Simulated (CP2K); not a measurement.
# Core excitations of chloropyrazine, part 3 of 3

Aim: the absorption lines of gas-phase chloropyrazine (C K edge), atom by atom, and how they depend on functional, basis and the core-level correction.

CP2K 2026.2; core excitations of chloropyrazine by linear-response TDDFT with core-valence separation.

So far. Step 6 (GW2X on another functional, C K edge): Against PBEh(45%) in aug-pc-1, the leading lines move by +6.48 eV (C2, to 289.21), +6.90 eV (C3, to 288.26), +6.98 eV (C5, to 288.37) and +7.03 eV (C6, to 288.39). The next line of C2 over the strength cut lies 0.78 eV higher, against 1.77. Step 7 (Another basis, C K edge): Against PBEh(45%) in aug-pc-1, the leading lines move by -0.11 eV (C2, to 282.62), -0.06 eV (C3, to 281.30), -0.08 eV (C5, to 281.31) and -0.07 eV (C6, to 281.29).

## 8. Another input, C K edge

Level of this step: core excitations by linear-response TDDFT with core-valence separation, all-electron GAPW, PBEh(45%) (CP2K).

In this try the input is made faulty on purpose, to show what that does.

Input file run.inp:

```
&GLOBAL
  PROJECT mol
  RUN_TYPE ENERGY
  PRINT_LEVEL LOW
  PREFERRED_DIAG_LIBRARY SCALAPACK
&END GLOBAL
&FORCE_EVAL
  &DFT
    BASIS_SET_FILE_NAME EMSL_BASIS_SETS
    POTENTIAL_FILE_NAME POTENTIAL
    AUTO_BASIS RI_XAS MEDIUM
    CHARGE 0
    &MGRID
      CUTOFF 300
      REL_CUTOFF 50
      NGRIDS 5
    &END MGRID
    &QS
      METHOD GAPW
    &END QS
    &POISSON
      PERIODIC NONE
      PSOLVER WAVELET
    &END POISSON
    &SCF
      SCF_GUESS ATOMIC
      EPS_SCF 1.0E-07
      MAX_SCF 3
    &END SCF
    &XC
      &XC_FUNCTIONAL
        &HYB_GGA_XC_PBEH
          _BETA 0.45
        &END HYB_GGA_XC_PBEH
      &END XC_FUNCTIONAL
      &HF
        FRACTION 0.45
        &MEMORY
          MAX_MEMORY 4800
        &END MEMORY
      &END HF
    &END XC
    &XAS_TDP
      &DONOR_STATES
        DEFINE_EXCITED BY_INDEX
        ATOM_LIST 2 3 5 6
        STATE_TYPES 1s 1s 1s 1s
        N_SEARCH 11
        LOCALIZE
      &END DONOR_STATES
      TAMM_DANCOFF T
      N_EXCITED 30
      GRID C 150 200
      &KERNEL
        RI_REGION 3
        &XC_FUNCTIONAL
          &HYB_GGA_XC_PBEH
            _BETA 0.45
          &END HYB_GGA_XC_PBEH
        &END XC_FUNCTIONAL
        &EXACT_EXCHANGE
          FRACTION 0.45
        &END EXACT_EXCHANGE
      &END KERNEL
    &END XAS_TDP
    &LOCALIZE
    &END LOCALIZE
  &END DFT
  &SUBSYS
    &CELL
      ABC 13 13 13
      PERIODIC NONE
    &END CELL
    &TOPOLOGY
      &CENTER_COORDINATES
      &END CENTER_COORDINATES
    &END TOPOLOGY
    &COORD
      Cl    2.569827   -1.552264   -0.094721
      C     1.062366   -0.671891   -0.044250
      C     1.087397    0.714444    0.179012
      N    -0.049002    1.416217    0.230248
      C    -1.193619    0.732692    0.051661
      C    -1.197735   -0.642918   -0.176186
      N    -0.057819   -1.356766   -0.220551
      H     2.028829    1.250526    0.311992
      H    -2.122638    1.304502    0.092787
      H    -2.127605   -1.194542   -0.329992
    &END COORD
    &KIND Cl
      BASIS_SET aug-pc-1
      POTENTIAL ALL
    &END KIND
    &KIND C
      BASIS_SET aug-pc-1
      POTENTIAL ALL
    &END KIND
    &KIND N
      BASIS_SET aug-pc-1
      POTENTIAL ALL
    &END KIND
    &KIND H
      BASIS_SET aug-pc-1
      POTENTIAL ALL
    &END KIND
  &END SUBSYS
&END FORCE_EVAL
```

Started as:

```console
$ OMP_NUM_THREADS=2 cp2k.psmp -i run.inp -o run.out
```

Numbers of over 12 decimals in the logs are rounded to 6 here.

What it wrote:

```text
[banner, memory and clock lines left out]
 [... set-up lines ...]
 [... banner ...]
 TOTAL NUMBERS AND MAXIMUM NUMBERS
  Total number of            - Atomic kinds:                                   4
                             - Atoms:                                         10
                             - Shell sets:                                    71
                             - Shells:                                        80
                             - Primitive Cartesian functions:                134
                             - Cartesian basis functions:                    206
                             - Spherical basis functions:                    192
  Maximum angular momentum of the orbital basis functions:                     2
 SCF PARAMETERS         Density guess:                                    ATOMIC
                        max_scf:                                               3
                        max_scf_history:                                       0
                        max_diis:                                              4
                        eps_scf:                                        1.00E-07
                        eps_scf_history:                                0.00E+00
                        eps_diis:                                       1.00E-01
                        eps_eigval:                                     1.00E-05
                        level_shift [a.u.]:                             0.000000
                        Mixing method:                           DIRECT_P_MIXING
                        No outer SCF
 Extrapolation method: initial_guess
 Number of electrons:                                                         58
 Number of occupied orbitals:                                                 29
 Number of molecular orbitals:                                                29
 Number of orbital functions:                                                192
 Number of independent orbital functions:                                    192
 SCF WAVEFUNCTION OPTIMIZATION
  Step     Update method      Time    Convergence         Total energy    Change
     1 P_Mix/Diag. 0.40E+00   13.5     2.70854519      -725.5591077744 -7.26E+02
     2 P_Mix/Diag. 0.40E+00    2.7     1.98879510      -724.4877757333  1.07E+00
     3 P_Mix/Diag. 0.40E+00    2.6     1.40258697      -723.9905065950  4.97E-01
  Leaving inner SCF loop after reaching     3 steps.
  Electronic density on regular grids:        -40.3546853656       17.6453146344
  Core density on regular grids:               58.0000000000       -0.0000000000
  Hard and soft densities (Lebedev):         -356.4502700516     -338.8049552467
  Total Rho_soft + Rho1_hard - Rho1_soft      -58.0000001704
  Total charge density (r-space):              -0.0000001704
  Total Rho_soft + Rho0_soft (g-space):        -0.0000007419
  Overlap energy of the core charge distribution:               6.44665e-06
  Self energy of the core charge distribution:               -415.123988
  Core Hamiltonian energy:                                   -309.462026
  Hartree energy:                                             136.166877
  Exchange-correlation energy:                                -11.501070
  Hartree-Fock Exchange energy:                               -27.997344
  GAPW| Exc from hard and soft atomic rho1:                   -24.694869
  GAPW| local Eh = 1 center integrals:                        -71.378092
  Total energy:                                              -723.990507
 *******************************************************************************
 *   ___                                                                       *
 *  /   \                                                                      *
 * [ABORT]                                                                     *
 *  \___/     SCF run NOT converged. To continue the calculation regardless,   *
 *    |             please set the keyword IGNORE_CONVERGENCE_FAILURE.         *
 *  O/|                                                                        *
 * /| |                                                                        *
 * / \                                                            qs_scf.F:702 *
 *******************************************************************************
```

Run time: 21 s. Hardware: 2 threads of Arm Neoverse V2, shared host; peak memory 1.8 GiB.

The run stopped without converging, so none of its numbers is a property of the system.

The fault put into the input: the SCF is cut at three steps.

## 9. The C K edge level by level

| level | exact exchange (%) | C2 (eV) | C3 (eV) | C5 (eV) | C6 (eV) |
| --- | --- | --- | --- | --- | --- |
| PBE0 | 25 | 277.14 | 275.78 | 275.77 | 275.79 |
| PBEh(45%) | 45 | 282.73 | 281.36 | 281.39 | 281.36 |
| PBE0 + GW2X | 25 | 289.21 | 288.26 | 288.37 | 288.39 |
| PBEh(45%) + GW2X | 45 | 287.61 | 286.69 | 286.82 | 286.80 |

Leading lines.

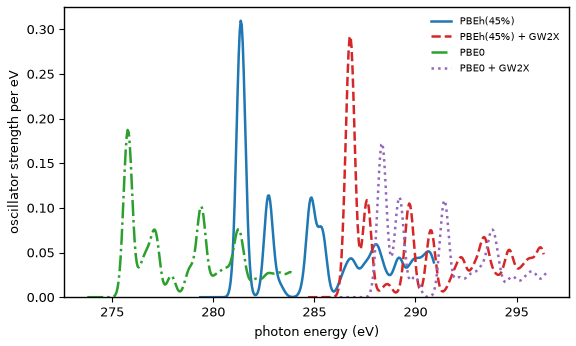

The spectrum at each level.

## 10. Summary of results

```
C 1s ionisation energy, PBEh(45%) + GW2X  : C2 293.86, C3 292.98, C5 292.89 and C6 293.06 eV
C K edge, leading lines, PBEh(45%) + GW2X : C2 287.61 eV, C3 286.69 eV, C5 286.82 eV and C6 286.80 eV
```

With GW2X the ionisation energy of C2 follows the functional less (293.57 and 293.86 eV) than the term value does (4.36 and 6.25 eV). At the C K edge the leading line of C2 moves from 277.1 eV (PBE0) to 282.7 eV (PBEh(45%)); with GW2X it lies at 289.2 eV (PBE0) and 287.6 eV (PBEh(45%)). At PBEh(45%) + GW2X the leading lines run from C3 (bonded to C, N and H) to C2 (bonded to C, Cl and N) over 0.92 eV. Lines are vertical, at one geometry, with no vibrational structure. GW2X ionisation energies and lines can be off by 1 to 2 eV either way, and a good line position may hide errors that cancel. These values hold no scalar relativity, about 0.1 eV for C 1s. Rydberg lines, and the discretised continuum above threshold, depend on the basis and the box.

[Banner, clock and machine lines of the logs are left out without a mark of their own.]

[Logs are printed without paths, hosts, clocks, repeated set-up lines and the standing remarks that a program may print on its own settings, such as how far it seeks lower states.]

[Hosts, paths, dates, database ids (printed as entryN), source tags and the programs' standing remarks are cut or masked in the printed files.]
